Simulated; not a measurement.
CH4O and related structures: several calculations on one system

## 1. Relaxation

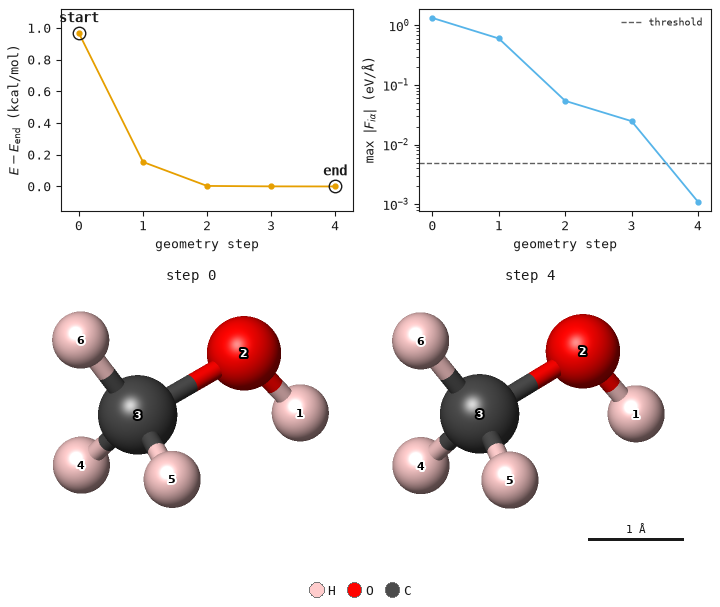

First and last geometry of a relaxation of CH₄O, with the history of the run. The picture is a ball-and-stick view, seen at a tilt.



Computed with RKS PBE0-D4/def2-TZVP.

Input file:
```yaml
crystal:
  periodic: [false, false, false]
  atoms:
    - {symbol: H, position_ang: [0.717841, 0.767145, 0.730966]}
    - {symbol: O, position_ang: [0.007471, 0.624324, 0.084412]}
    - {symbol: C, position_ang: [-1.294497, 0.691489, 0.678365]}
    - {symbol: H, position_ang: [-1.400978, -0.071477, 1.450695]}
    - {symbol: H, position_ang: [-1.446919, 1.690498, 1.085708]}
    - {symbol: H, position_ang: [-2.005847, 0.503127, -0.122111]}
basis:
  gaussian: {orbitals: def2-TZVP}
hamiltonian: {xc: pbe0, dispersion: d4}
relax: {f_tol: 0.005, max_steps: 200}
```

Launched with:
```bash
dft run in.yaml --threads 4 --pin off --events-out ev --progress --plain --max-ram 9574MiB
```

What do the curves and the structures tell?

Answer. It converged. H1 moves most after the best rigid fit: 0.041 Å. By element the largest moves are H 0.041 Å, C 0.036 Å, O 0.023 Å. Some distances before and after: O2–C3 1.433 → 1.409 Å, H1–O2 0.971 → 0.959 Å, C3–H4 1.091 → 1.097 Å. Among the angles between lasting bonds that change: H1–O2–C3 112.4° → 108.5°, O2–C3–H5 109.0° → 112.4°, H4–C3–H5 111.3° → 108.6°. The energy falls by 0.97 kcal/mol in 4 geometry steps. The largest force component goes from 1.3 to 0.0011 eV/Å.

```tsv
step	E − E(0), kcal/mol	largest force component, eV/Å
0	0.00	1.3356
1	-0.81	0.6038
2	-0.96	0.0542
3	-0.97	0.0248
4	-0.97	0.0011
```

## 2. Relaxation

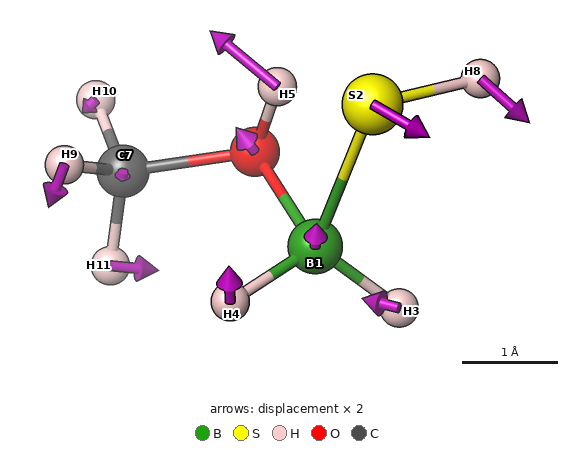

A relaxation of CH7BOS (started from a transition state, displaced along its imaginary mode). The starting structure is drawn; purple arrows show the displacements, 2 times their true length. The two geometries are superimposed by the best rigid fit.

A ball-and-stick model, seen at a tilt.

Theory: RKS PBE0-D4/def2-TZVP. Settings: force threshold 0.005 eV/Å; at most 200 steps.

Q: What happened in the run?

A: Over 12 accepted moves (14 points after the start) the energy falls by 0.360 eV. The largest force component goes from 2.1 to 0.0022 eV/Å. The line search rejected the trial steps at points 3, 8 of the run, counted from 0. The atom that moves furthest after the best rigid fit is an H atom (0.48 Å). By element the largest moves are H 0.48 Å, S 0.37 Å, O 0.19 Å, B 0.17 Å, C 0.07 Å. Among the contacts that change: H–S 1.835 → 2.505 Å, B–S 1.969 → 1.873 Å, B–O 1.595 → 1.659 Å, H–O 0.990 → 0.971 Å. Bond angles that change, for instance: B–O–H 83.1° → 102.9°, S–B–O 91.8° → 103.0°, H–B–O 111.4° → 104.1°. The run took 56 s on 4 threads of Arm Neoverse N1, with other jobs on the host.

## 3. Reaction

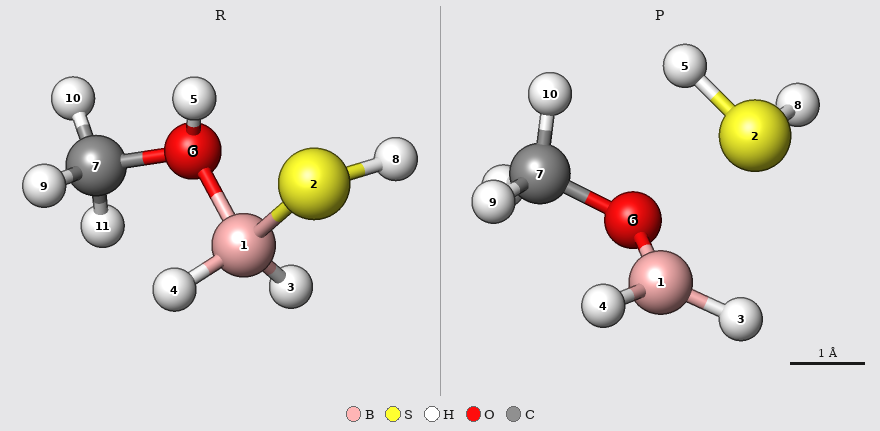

Reactant (R) and product (P) of one elementary step of CH$_{7}$BOS. The picture is a ball-and-stick view, seen at a tilt.

Stationary points at PBE0-D4/def2-TZVP, single-point energies with CCSD(T)/CBS, PBE0-D4, RPA@PBE, CAM-B3LYP-D4, SPW92 (LDA), r2SCAN-D4 (def2-TZVPP where no basis is named). The energies are electronic, without zero-point or thermal terms, and both ends are the minima reached downhill from the saddle, with any fragments still in contact. CCSD(T)/CBS stands for a frozen-core estimate: MP2 correlation extrapolated from def2-TZVPP and def2-QZVPP, CCSD(T) minus MP2 from the smaller set.

> What is the transition state like, and how high is the barrier?

Counted by bonded pieces, R holds CH₇BOS and P holds CH₅BO + H₂S. From R over the saddle to P, a bond forms: S2–H5 (2.50 → 1.52 → 1.34 Å). Bonds break: B1–S2 (1.87 → 2.06 → 3.01 Å), H5–O6 (0.97 → 1.38 → 3.54 Å). Bonds that stay but change much: B1–O6 (1.66 → 1.51 → 1.35 Å). The saddle has one imaginary mode, 1041i cm⁻¹. With CCSD(T)/CBS the barrier is 18.3 kcal/mol from R and 21.7 kcal/mol from P, and P lies 3.4 kcal/mol below R.

| level | barrier from R (kcal/mol) | barrier from P (kcal/mol) | P less R (kcal/mol) |
| --- | --- | --- | --- |
| CCSD(T)/CBS | 18.3 | 21.7 | −3.4 |
| PBE0-D4 | 15.5 | 16.9 | −1.5 |
| RPA@PBE | 16.8 | 22.4 | −5.6 |
| CAM-B3LYP-D4 | 17.4 | 22.8 | −5.4 |
| SPW92 (LDA) | 9.6 | 6.1 | 3.5 |
| r2SCAN-D4 | 14.2 | 16.8 | −2.6 |

Against CCSD(T)/CBS, CAM-B3LYP-D4 comes closest on the barrier from R (−0.8 kcal/mol) and SPW92 (LDA) misses most (−8.6 kcal/mol).

The saddle point in the same view, with dashed sticks for the bonds that form or break:

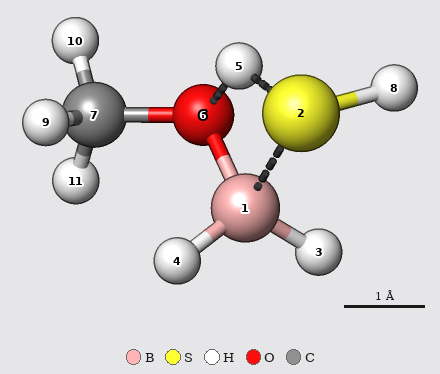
